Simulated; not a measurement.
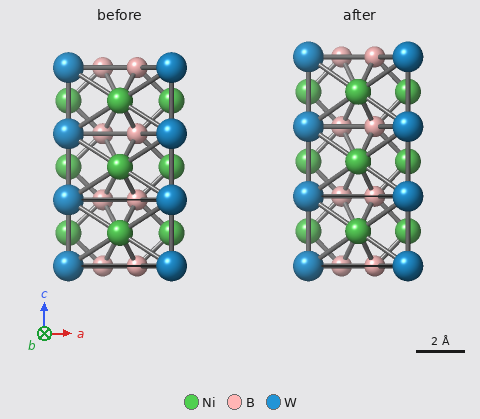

The structure of solid Ni3B2W (a generated structure, set up in P6/mmm) before (left) and after (right) a relaxation, at one scale.

Style: ball-and-stick. Shown: the cell of the calculation, repeated 1 × 1 × 3 with one cell outlined, along the b axis.

The calculation used DFT, PAW plane waves, r2SCAN. Set-up: plane-wave cutoff 500 eV; k-point mesh 4 × 4 × 6; occupations fermi dirac; smearing width 0.1 eV; no spin polarisation; cell and atoms relaxed; at most 40 steps.

Describe what moved and what it gained.

No atom moves by more than 0.005 Å relative to the cell. The volume changes by −1.9 %, with a = b 4.972 → 4.797 Å (−3.5 %), c 2.761 → 2.909 Å (+5.4 %). Near-neighbour distances that change, for instance: W–W 2.761 → 2.909 Å, B–W 2.870 → 2.769 Å, Ni–Ni 2.486 → 2.398 Å, Ni–W 2.843 → 2.805 Å. The space group stays P6/mmm (No. 191). Over 4 accepted moves (6 points after the start) the energy falls by 0.170 eV per cell of the calculation. All forces vanish by symmetry, so only the cell relaxes. Pressure: −2.64 GPa at the start and −0.02 GPa at the end. The line search rejected the trial step at point 3 of the run, counted from 0. At 1 point the geometry stayed and the basis and grid were re-selected for the new cell (energy shift of 0.2 meV per cell of the calculation at most each time). Cost: 27 s on 1 thread of Intel(R) Xeon(R) 6975P-C (Granite Rapids), with other jobs on the host, peak memory 0.73 GiB.

Limits of the set-up: the k-point mesh may be coarse for a cell with partly filled bands.
